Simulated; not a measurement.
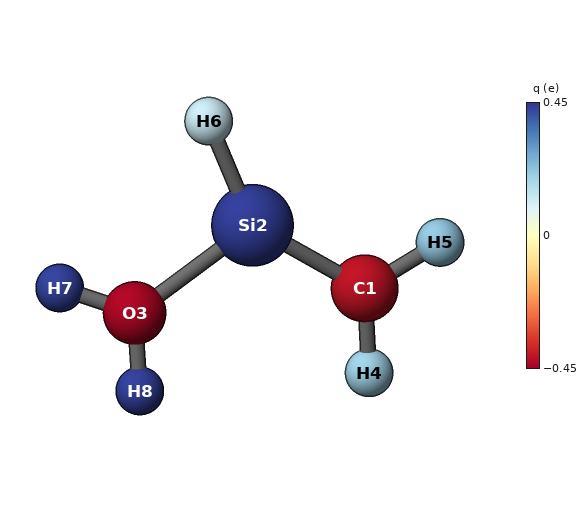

Atoms are coloured by their Mulliken charges. The species has charge +1 and is a spin singlet. Computed geometry: PBE0-D4/def2-TZVP optimisation. No frequency run is at hand to confirm it as a minimum. Method: RKS PBE0-D4/def2-TZVP.

Give the Mulliken charges atom by atom.

| atom | value (e) |
| --- | --- |
| C1 | −0.41 |
| Si2 | 0.43 |
| O3 | −0.43 |
| H4 | 0.20 |
| H5 | 0.22 |
| H6 | 0.13 |
| H7 | 0.43 |
| H8 | 0.43 |

Mulliken values depend strongly on the basis set and can even reverse the polarity of a bond.

Timing: the PBE0-D4/def2-TZVP run behind this (8 atoms in its input) took 8.5 s (wall time) on 2 threads of AMD EPYC 9R45. The host was shared, and the program was a development build.
